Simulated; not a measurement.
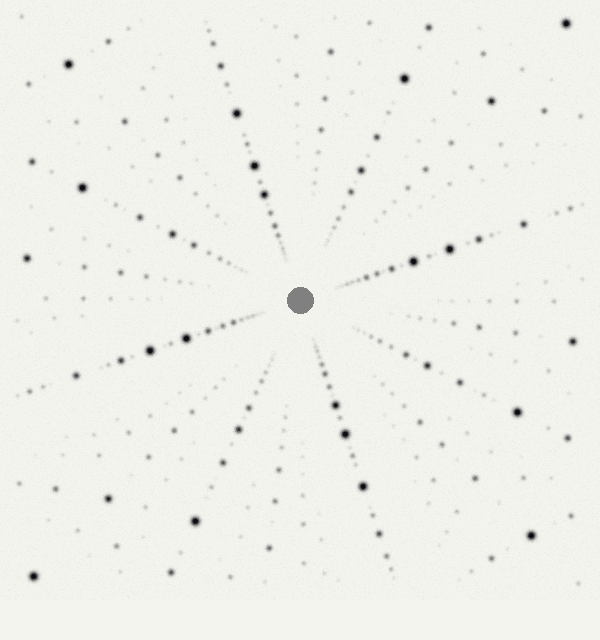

Simulated back-reflection Laue pattern (white X-rays, 0.45 to 2.2 Å, flat plate covering ±45° about the beam, kinematic intensities, seen from the source).

> Which symmetry elements lie along the beam?

2mm: a twofold axis with two mirror lines.

The crystal is CmNiAs, space group P-6m2 (No. 187), a = 4.03 Å, c = 3.89 Å (hexagonal axes). Structure: coordinates from a relaxation at fixed volume with DFT PBEsol, scalar-relativistic, plane waves, PAW; the starting structure was generated, so it need not be a known form of this composition.

The direction [210] points towards the source.

Timing: a run of the PBEsol fixed-volume relaxation behind this (3 atoms in its input) took 17 s (wall time) on 4 threads of Arm Neoverse V1, with a peak memory of 0.53 GiB. The host was shared, and the program was a development build.
